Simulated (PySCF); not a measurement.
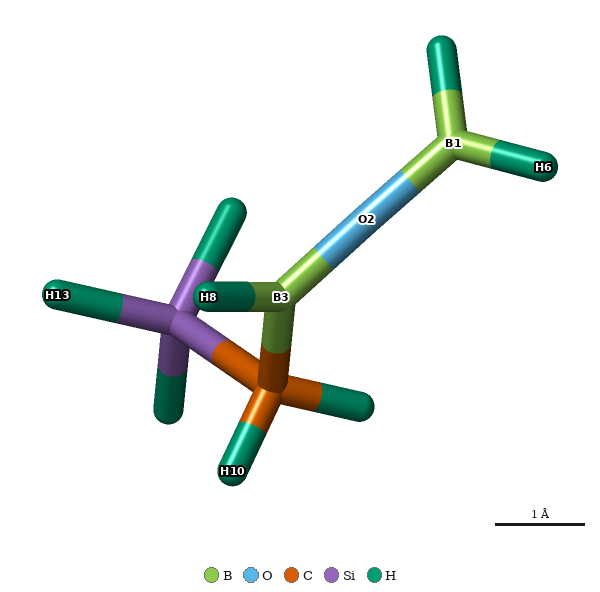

**Figure 1.** The input geometry (stick view, seen at a tilt; atoms are numbered from 1 in the order of the input).

NMR shielding calculation of CH8B2OSi

- system: CH8B2OSi, SMILES BOBC[SiH3]
- method: GIAO PBE0/pcSseg-1 NMR shielding, non-relativistic, gas phase (PySCF 2.14.0)

Some settings of this run were made unusual or wrong on purpose. The geometry comes from this level: GFN2-xTB. Figures and captions count atoms from 1; the log counts them from 0 in places.

Input file
```
{"job": {"kind": "nmr", "xc": "PBE0", "basis": "pcSseg-1", "pop": false, "grid": 0, "scf": {"max_cycle": 74}}, "charge": 0, "multiplicity": 1}
B      2.486039     0.824195     0.501405
O      1.518817    -0.037506     0.487094
B      0.522207    -0.875801     0.430993
C     -0.554579    -0.778214    -0.723448
Si    -1.999946     0.343839    -0.196684
H      3.508281     0.564164    -0.030756
H      2.339320     1.857926     1.054721
H      0.418445    -1.687434     1.285192
H     -0.126786    -0.359105    -1.634876
H     -0.960615    -1.756519    -0.976801
H     -1.526334     1.708774     0.050304
H     -2.989250     0.370693    -1.280550
H     -2.639986    -0.174525     1.015678
```

The first line tells a small driver script what to run in PySCF; the rest is the geometry in Å.

Run as:
```bash
OMP_NUM_THREADS=1 python <driver script> task.json out
```

The program's output
```
final grid: 10928 points
cycle   1  E = -456.9258969340  dE =  3.336e-01  |g| = 6.197e-01  |ddm| = 2.977e+00
cycle   2  E = -456.8200553600  dE =  1.058e-01  |g| = 9.719e-01  |ddm| = 9.656e-01
cycle   3  E = -456.9984791854  dE = -1.784e-01  |g| = 9.615e-02  |ddm| = 6.373e-01
cycle   4  E = -457.0000490165  dE = -1.570e-03  |g| = 3.812e-02  |ddm| = 8.077e-02
cycle   5  E = -457.0004073811  dE = -3.584e-04  |g| = 5.657e-03  |ddm| = 3.370e-02
cycle   6  E = -457.0004161727  dE = -8.792e-06  |g| = 1.465e-03  |ddm| = 6.616e-03
cycle   7  E = -457.0004167203  dE = -5.476e-07  |g| = 2.442e-04  |ddm| = 1.358e-03
cycle   8  E = -457.0004167361  dE = -1.579e-08  |g| = 5.600e-05  |ddm| = 3.051e-04
cycle   9  E = -457.0004167371  dE = -9.932e-10  |g| = 1.110e-05  |ddm| = 8.164e-05
converged SCF energy = -457.0004167371

GIAO shielding tensors (ppm)
atom      isotropic    diamagn.    paramagn.     s11        s22        s33       span
  0 B       59.960     196.060    -136.100     13.934     54.644    111.302     97.369
  1 O       12.467     388.739    -376.271   -125.442     46.731    116.112    241.554
  2 B       57.896     195.506    -137.610      3.163     63.638    106.886    103.722
  3 C      178.360     258.490     -80.130    163.387    172.506    199.187     35.800
  4 Si     431.072     879.888    -448.817    404.564    420.874    467.777     63.213
  5 H       26.217      29.497      -3.279     25.634     26.282     26.736      1.103
  6 H       26.221      30.699      -4.478     25.495     26.111     27.056      1.561
  7 H       26.035      29.761      -3.726     23.722     24.891     29.493      5.771
  8 H       31.287      33.169      -1.882     27.781     28.760     37.319      9.538
  9 H       30.889      31.121      -0.232     27.235     28.176     37.255     10.020
 10 H       27.822      29.704      -1.881     24.211     26.425     32.831      8.621
 11 H       27.594      28.592      -0.998     24.439     25.332     33.011      8.572
 12 H       27.698      29.017      -1.319     24.574     25.781     32.738      8.164
```

What the run reported

```json
{"quantity": "outcome", "value": "converged"}
{"quantity": "total energy", "value": "−457.000417 hartree"}
{"quantity": "HOMO", "value": "−8.43 eV"}
{"quantity": "LUMO", "value": "−0.55 eV"}
{"quantity": "dipole moment", "value": "0.64 D"}
{"quantity": "isotropic shielding, B", "value": "57.9 to 60.0 ppm"}
{"quantity": "isotropic shielding, O", "value": "12.5 ppm"}
{"quantity": "isotropic shielding, C", "value": "178.4 ppm"}
{"quantity": "isotropic shielding, Si", "value": "431.1 ppm"}
{"quantity": "isotropic shielding, H", "value": "26.0 to 31.3 ppm"}
{"quantity": "hardware", "value": "1 CPU thread, shared host"}
{"quantity": "wall time", "value": "6 s"}
{"quantity": "peak memory", "value": "0.61 GiB"}
```

Some settings of this run were drawn to be unusual or wrong; see grid = 0. It converged; results that depend on the unusual settings are not reference values.

Hardware used: one thread of Arm Neoverse V1. The machine was shared with other jobs.
